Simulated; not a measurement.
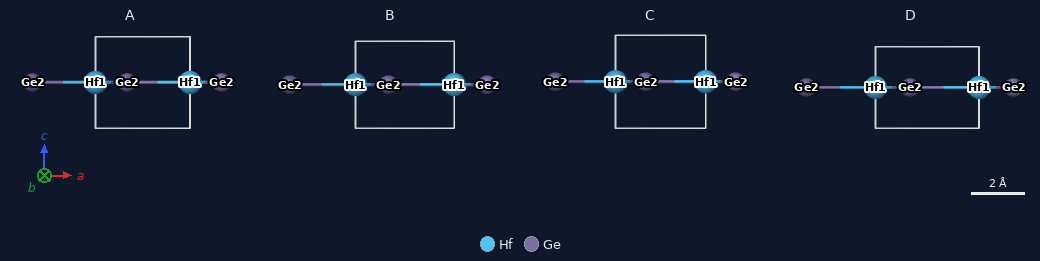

4 geometries from one relaxation of crystalline HfGe (a generated structure, set up in P-6m2), in shuffled order. The picture is a ball-and-stick view of the cell of the calculation, seen along the b axis.

The run lets cell and atoms move.

Level of theory: Kohn-Sham DFT of a periodic cell, HSEsol, built-in PAW. Settings: plane-wave cutoff 420 eV; k-point mesh 4 × 4 × 4; occupations fermi-dirac; smearing width 0.05 eV; no spin polarisation; cell and atoms relaxed; force threshold 0.01 eV/Å; at most 40 steps.

Order the frames from highest to lowest energy.

Answer. C, A, B, D. They are steps 0, 1, 2, 11, at +2.479 eV per cell of the calculation, +1.082 eV per cell of the calculation, +0.288 eV per cell of the calculation relative to the last. Over 9 accepted moves (11 points after the start) the energy falls by 2.479 eV per cell of the calculation. All forces vanish by symmetry, so only the cell relaxes. Pressure: 35.41 GPa at the start and 0.00 GPa at the end. The SCF was repeated twice at an unchanged geometry on a basis and grid sized afresh for the cell, which shifted the energy by 23.4 meV per cell of the calculation at most. No atom moves by more than 0.005 Å relative to the cell. The volume changes by +15.3 %, with a = b 3.934 → 4.519 Å (+14.9 %), c 3.510 → 3.067 Å (−12.6 %). Some distances before and after: Hf1–Hf1 3.510 → 3.067 Å, Hf1–Ge2 2.271 → 2.609 Å. The space group stays P-6m2 (No. 187).

The HSEsol cell relaxation behind this (2 atoms in its input) needed 1.8 min (wall time) on one NVIDIA H100 GPU, with 2 threads of AMD EPYC 7R13 (Zen 3). The host was shared, so the time is rough. The program was a development build.
